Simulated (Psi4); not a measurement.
**Energy and gradient calculation of Si2H6SO**

System: Si2H6SO.
Method: r2SCAN/6-31G*, RKS (Psi4 1.11).

The geometry comes from this level: PBE0-D4/def2-TZVP.

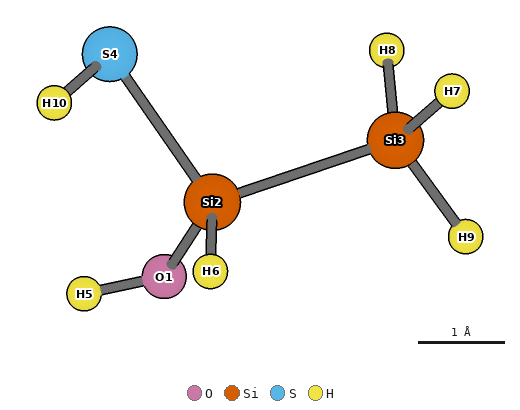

*The structure as given in the input (ball-and-stick view, seen at a tilt; atoms are numbered from 1 in the order of the input).*

### Results in brief

```json
{"quantity": "outcome", "value": "converged"}
{"quantity": "total energy", "value": "−1055.888365 hartree"}
{"quantity": "basis functions", "value": "84"}
{"quantity": "largest force", "value": "0.573 eV/Å"}
{"quantity": "HOMO", "value": "−6.60 eV"}
{"quantity": "LUMO", "value": "−0.48 eV"}
{"quantity": "dipole moment", "value": "2.00 D"}
{"quantity": "hardware", "value": "1 thread of Intel Xeon (Granite Rapids), 16 GiB of memory available, shared host"}
{"quantity": "wall time", "value": "13 s"}
{"quantity": "peak memory", "value": "1.3 GiB"}
```

### Input (calc.py)
```python
import psi4

psi4.set_memory(1600000000)
psi4.set_num_threads(1)
psi4.set_output_file('psi4.out', False)

mol = psi4.geometry("""
0 1
O     -1.821700     0.570100    -0.189300
Si    -0.179000     0.598200    -0.069100
Si     0.444300    -1.442400     0.879900
S      0.791300     0.773600    -1.977400
H     -2.238300     1.234200    -0.742300
H      0.281400     1.776400     0.716500
H      1.884200    -1.384100     1.246600
H      0.239200    -2.533200    -0.109900
H     -0.357700    -1.730900     2.098200
H      1.039500     2.086900    -1.850200
symmetry c1
""")

psi4.set_options({
    'basis': '6-31G*',
    'scf_type': 'df',
    'diis_max_vecs': 4,
})

e_tot, wfn = psi4.gradient('r2scan', return_wfn=True)
print('gradient / Eh bohr^-1')
print(e_tot.np.round(6))
print(f'energy = {wfn.energy():.10f} Eh')
```

Launch command:
```bash
python calc.py
```

### Log
```
Psi4 1.11 release

gradient() will perform analytic gradient computation.

   => Loading Basis Set <=

    Name: 6-31G*
    Role: ORBITAL
    Keyword: BASIS

         ---------------------------------------------------------
                                   SCF
                              RKS Reference
                        1 Threads,   1525 MiB Core
         ---------------------------------------------------------

  ==> Geometry <==

    Molecular point group: c1
    Full point group: C1

    Geometry (in Angstrom), charge = 0, multiplicity = 1:

       Center              X                  Y                   Z               Mass
    ------------   -----------------  -----------------  -----------------  -----------------
         O           -1.862064370152     0.482081821746     0.194414047260    15.994914619570
         SI          -0.219364370152     0.510181821746     0.314614047260    27.976926534650
         SI           0.403935629848    -1.530418178254     1.263614047260    27.976926534650
         S            0.750935629848     0.685581821746    -1.593685952740    31.972071174400
         H           -2.278664370152     1.146181821746    -0.358585952740     1.007825032230
         H            0.241035629848     1.688381821746     1.100214047260     1.007825032230
         H            1.843835629848    -1.472118178254     1.630314047260     1.007825032230
         H            0.198835629848    -2.621218178254     0.273814047260     1.007825032230
         H           -0.398064370152    -1.818918178254     2.481914047260     1.007825032230
         H            0.999135629848     1.998881821746    -1.466485952740     1.007825032230

  Running in c1 symmetry.

  Rotational constants: A =      0.13793  B =      0.07104  C =      0.05155 [cm^-1]
  Rotational constants: A =   4135.04219  B =   2129.83800  C =   1545.31691 [MHz]
  Nuclear repulsion =  277.310720086133017

  Charge       = 0
  Multiplicity = 1
  Electrons    = 58
  Nalpha       = 29
  Nbeta        = 29

  ==> Algorithm <==

  SCF Algorithm Type is DF.
  DIIS enabled.
  MOM disabled.
  Fractional occupation disabled.
  Guess Type is SAD.
  Energy threshold   = 1.00e-08
  Density threshold  = 1.00e-08
  Integral threshold = 1.00e-12

  ==> Primary Basis <==

  Basis Set: 6-31G*
    Blend: 6-31G*
    Number of shells: 42
    Number of basis functions: 84
    Number of Cartesian functions: 84
    Spherical Harmonics?: false
    Max angular momentum: 2

  ==> DFT Potential <==

   => LibXC <=

    Version 7.1.2

   => Composite Functional: R2SCAN <=

    r2SCAN Meta-GGA XC Functional  (0.1021/acs.jpclett.0c02405)

    Deriv               =              1
    GGA                 =           TRUE
    Meta                =           TRUE

    Exchange Hybrid     =          FALSE
    MP2 Hybrid          =          FALSE

   => Exchange Functionals <=

    1.0000   XC_MGGA_X_R2SCAN

   => Correlation Functionals <=

    1.0000   XC_MGGA_C_R2SCAN

   => LibXC Density Thresholds  <==

    XC_MGGA_C_R2SCAN:  1.00E-15
    XC_MGGA_X_R2SCAN:  1.00E-11

   => Molecular Quadrature <=

    Radial Scheme          =       TREUTLER
    Pruning Scheme         =           NONE
    Nuclear Scheme         =       TREUTLER

    Blocking Scheme        =         OCTREE
    BS radius alpha        =              1
    Pruning alpha          =              1
    Radial Points          =             75
    Spherical Points       =            302
    Total Points           =         215319
    Total Blocks           =           1648
    Max Points             =            256
    Max Functions          =             81
    Weights Tolerance      =       1.00E-15

   => Loading Basis Set <=

    Name: (6-31G* AUX)
    Role: JKFIT
    Keyword: DF_BASIS_SCF

  ==> Integral Setup <==

  DFHelper Memory: AOs need 0.036 GiB; user supplied 0.137 GiB.
  SCF_SUBTYPE=INCORE selected. In-core MEM_DF algorithm will be used.
  Using in-core AOs.

  ==> MemDFJK: Density-Fitted J/K Matrices <==

    J tasked:                   Yes
    K tasked:                    No
    wK tasked:                   No
    Memory [MiB]:               140
    Algorithm:                 Core
    Schwarz Cutoff:           1E-12
    Mask sparsity (%):       2.0692
    Fitting Condition:        1E-10

   => Auxiliary Basis Set <=

  Basis Set: (6-31G* AUX)
    Blend: CC-PVDZ-JKFIT
    Number of shells: 186
    Number of basis functions: 621
    Number of Cartesian functions: 621
    Spherical Harmonics?: false
    Max angular momentum: 3

  Cached 100.0% of DFT collocation blocks in 0.981 [GiB].

  Minimum eigenvalue in the overlap matrix is 4.9021770268E-03.
  Reciprocal condition number of the overlap matrix is 8.1053511273E-04.
    Using symmetric orthogonalization.

  ==> Pre-Iterations <==

  SCF Guess: Superposition of Atomic Densities via on-the-fly atomic UHF (no occupation information).

   -------------------------
    Irrep   Nso     Nmo
   -------------------------
     A         84      84
   -------------------------
    Total      84      84
   -------------------------

  ==> Iterations <==

                           Total Energy        Delta E     RMS |[F,P]|

   @DF-RKS iter SAD: -1055.45611973849395   -1.05546e+03   0.00000e+00
   @DF-RKS iter   1: -1055.66897244176107   -2.12853e-01   8.34142e-03 DIIS/ADIIS
   @DF-RKS iter   2: -1055.22931088895439    4.39662e-01   1.47439e-02 DIIS/ADIIS
   @DF-RKS iter   3: -1055.87242377578332   -6.43113e-01   1.92234e-03 DIIS/ADIIS
   @DF-RKS iter   4: -1055.88681372592032   -1.43900e-02   5.72829e-04 DIIS/ADIIS
   @DF-RKS iter   5: -1055.88820800668827   -1.39428e-03   1.70443e-04 DIIS/ADIIS
   @DF-RKS iter   6: -1055.88835786601544   -1.49859e-04   3.73766e-05 DIIS
   @DF-RKS iter   7: -1055.88836408757174   -6.22156e-06   1.34355e-05 DIIS
   @DF-RKS iter   8: -1055.88836476696406   -6.79392e-07   4.34990e-06 DIIS
   @DF-RKS iter   9: -1055.88836484281660   -7.58525e-08   1.62341e-06 DIIS
   @DF-RKS iter  10: -1055.88836485080469   -7.98809e-09   4.33718e-07 DIIS
   @DF-RKS iter  11: -1055.88836485119464   -3.89946e-10   3.54455e-07 DIIS
   @DF-RKS iter  12: -1055.88836485177876   -5.84123e-10   1.37000e-07 DIIS
   @DF-RKS iter  13: -1055.88836485184402   -6.52562e-11   4.30222e-08 DIIS
   @DF-RKS iter  14: -1055.88836485184834   -4.32010e-12   3.16493e-08 DIIS
   @DF-RKS iter  15: -1055.88836485185266   -4.32010e-12   9.74299e-09 DIIS
  Energy and wave function converged.

  ==> Post-Iterations <==

   Electrons on quadrature grid:
      Ntotal   =   57.9999717501 ; deviation = -2.825e-05

    Orbital Energies [Eh]
    ---------------------

    Doubly Occupied:

       1A    -88.548596     2A    -65.875670     3A    -65.825150
       4A    -18.988248     5A     -7.854231     6A     -5.800850
       7A     -5.796704     8A     -5.791957     9A     -5.241828
      10A     -5.200856    11A     -3.585140    12A     -3.583449
      13A     -3.581985    14A     -3.542012    15A     -3.541996
      16A     -3.541946    17A     -0.978964    18A     -0.706674
      19A     -0.546139    20A     -0.496018    21A     -0.436776
      22A     -0.403298    23A     -0.346061    24A     -0.329657
      25A     -0.326422    26A     -0.321406    27A     -0.283366
      28A     -0.269907    29A     -0.242594

    Virtual:

      30A     -0.017808    31A     -0.007611    32A      0.008089
      33A      0.026048    34A      0.059241    35A      0.079421
      36A      0.092627    37A      0.112404    38A      0.137173
      39A      0.196990    40A      0.220634    41A      0.241692
      42A      0.246124    43A      0.261002    44A      0.296782
      45A      0.331946    46A      0.347753    47A      0.389422
      48A      0.395999    49A      0.429711    50A      0.479930
      51A      0.502057    52A      0.526789    53A      0.598513
      54A      0.640589    55A      0.657278    56A      0.664054
      57A      0.687579    58A      0.691507    59A      0.736050
      60A      0.754866    61A      0.757949    62A      0.830006
      63A      0.862557    64A      0.867730    65A      0.929307
      66A      1.010458    67A      1.031272    68A      1.101854
      69A      1.110102    70A      1.142016    71A      1.156612
      72A      1.175504    73A      1.199766    74A      1.247707
      75A      1.374672    76A      1.733612    77A      1.844449
      78A      1.930601    79A      2.432662    80A      2.613477
      81A      2.921279    82A      3.030883    83A      3.761741
      84A      3.996979

    Final Occupation by Irrep:
              A
    DOCC [    29 ]
    NA   [    29 ]
    NB   [    29 ]

  @DF-RKS Final Energy: -1055.88836485185266

   => Energetics <=

    Nuclear Repulsion Energy =            277.3107200861330170
    One-Electron Energy =               -2012.5244912420459968
    Two-Electron Energy =                 757.6023165789713403
    DFT Exchange-Correlation Energy =     -78.2769102749110317
    Empirical Dispersion Energy =           0.0000000000000000
    VV10 Nonlocal Energy =                  0.0000000000000000
    Total Energy =                      -1055.8883648518526570

Computation Completed

Properties will be evaluated at   0.000000,   0.000000,   0.000000 [a0]

Properties computed using the SCF density matrix

 Multipole Moments:

 ------------------------------------------------------------------------------------
     Multipole            Electronic (a.u.)      Nuclear  (a.u.)        Total (a.u.)
 ------------------------------------------------------------------------------------

 L = 1.  Multiply by 2.5417464519 to convert [e a0] to [Debye]
 Dipole X            :         -0.7654881            0.5831062           -0.1823818
 Dipole Y            :          1.7737586           -1.0131849            0.7605737
 Dipole Z            :         -3.3453758            3.4255344            0.0801586
 Magnitude           :                                                    0.7862321

 ------------------------------------------------------------------------------------

	total time  =         11 seconds =       0.18 minutes

         ------------------------------------------------------------
                                   SCF GRAD
         ------------------------------------------------------------

  ==> Geometry <==

    Molecular point group: c1
    Full point group: C1

    Geometry (in Angstrom), charge = 0, multiplicity = 1:

       Center              X                  Y                   Z               Mass
    ------------   -----------------  -----------------  -----------------  -----------------
         O           -1.862064370152     0.482081821746     0.194414047260    15.994914619570
         SI          -0.219364370152     0.510181821746     0.314614047260    27.976926534650
         SI           0.403935629848    -1.530418178254     1.263614047260    27.976926534650
         S            0.750935629848     0.685581821746    -1.593685952740    31.972071174400
         H           -2.278664370152     1.146181821746    -0.358585952740     1.007825032230
         H            0.241035629848     1.688381821746     1.100214047260     1.007825032230
         H            1.843835629848    -1.472118178254     1.630314047260     1.007825032230
         H            0.198835629848    -2.621218178254     0.273814047260     1.007825032230
         H           -0.398064370152    -1.818918178254     2.481914047260     1.007825032230
         H            0.999135629848     1.998881821746    -1.466485952740     1.007825032230

  Nuclear repulsion =  277.310720086133017

  ==> Basis Set <==

  Basis Set: 6-31G*
    Blend: 6-31G*
    Number of shells: 42
    Number of basis functions: 84
    Number of Cartesian functions: 84
    Spherical Harmonics?: false
    Max angular momentum: 2

  ==> DFJKGrad: Density-Fitted SCF Gradients <==

    Gradient:                    1
    J tasked:                  Yes
    K tasked:                   No
    wK tasked:                  No
    Integrals threads:           1
    Memory [MiB]:             1144
    Schwarz Cutoff:          1E-12
    Fitting Condition:       1E-10

   => Auxiliary Basis Set <=

  Basis Set: (6-31G* AUX)
    Blend: CC-PVDZ-JKFIT
    Number of shells: 186
    Number of basis functions: 621
    Number of Cartesian functions: 621
    Spherical Harmonics?: false
    Max angular momentum: 3

  ==> DFT Potential <==

   => LibXC <=

    Version 7.1.2

   => Composite Functional: R2SCAN <=

    r2SCAN Meta-GGA XC Functional  (0.1021/acs.jpclett.0c02405)

    Deriv               =              1
    GGA                 =           TRUE
    Meta                =           TRUE

    Exchange Hybrid     =          FALSE
    MP2 Hybrid          =          FALSE

   => Exchange Functionals <=

    1.0000   XC_MGGA_X_R2SCAN

   => Correlation Functionals <=

    1.0000   XC_MGGA_C_R2SCAN

   => LibXC Density Thresholds  <==

    XC_MGGA_C_R2SCAN:  1.00E-15
    XC_MGGA_X_R2SCAN:  1.00E-11

   => Molecular Quadrature <=

    Radial Scheme          =       TREUTLER
    Pruning Scheme         =           NONE
    Nuclear Scheme         =       TREUTLER

    Blocking Scheme        =         OCTREE
    BS radius alpha        =              1
    Pruning alpha          =              1
    Radial Points          =             75
    Spherical Points       =            302
    Total Points           =         215319
    Total Blocks           =           1648
    Max Points             =            256
    Max Functions          =             81
    Weights Tolerance      =       1.00E-15

  -Total Gradient:
     Atom            X                  Y                   Z
    ------   -----------------  -----------------  -----------------
       1        0.007772060221     0.006765622617    -0.004236855274
       2       -0.006732971372     0.003666032718    -0.004001287654
       3        0.001050656053    -0.002735191943     0.000901875943
       4       -0.001760827671     0.000815020421     0.002990750745
       5        0.003460375995    -0.006228631743     0.004815139346
       6       -0.001315744791    -0.001668546311    -0.000740802806
       7       -0.001084206926     0.000326935645    -0.000390144255
       8       -0.000021505252     0.000984587444     0.000508941832
       9        0.000399491440     0.000500033547    -0.001016808794
      10       -0.001385305740    -0.003475800130     0.001084352803

	total time  =          1 seconds =       0.02 minutes
```

### Standard output
```
gradient / Eh bohr^-1
[[ 7.772e-03  6.766e-03 -4.237e-03]
 [-6.733e-03  3.666e-03 -4.001e-03]
 [ 1.051e-03 -2.735e-03  9.020e-04]
 [-1.761e-03  8.150e-04  2.991e-03]
 [ 3.460e-03 -6.229e-03  4.815e-03]
 [-1.316e-03 -1.669e-03 -7.410e-04]
 [-1.084e-03  3.270e-04 -3.900e-04]
 [-2.200e-05  9.850e-04  5.090e-04]
 [ 3.990e-04  5.000e-04 -1.017e-03]
 [-1.385e-03 -3.476e-03  1.084e-03]]
energy = -1055.8883648519 Eh
```

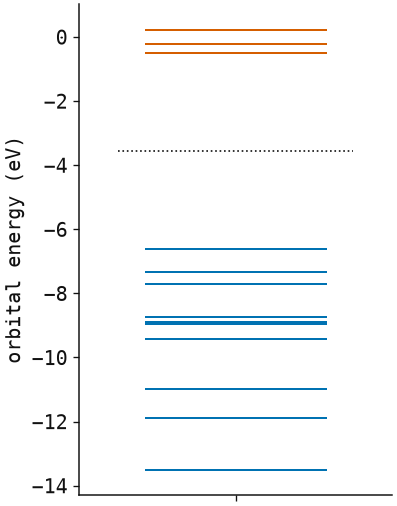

*Orbital energies near the frontier; the dotted line parts filled from empty levels, and levels within 0.02 eV of each other stand side by side.*

Highest filled −6.60 eV, lowest empty −0.48 eV, 6.12 eV apart.
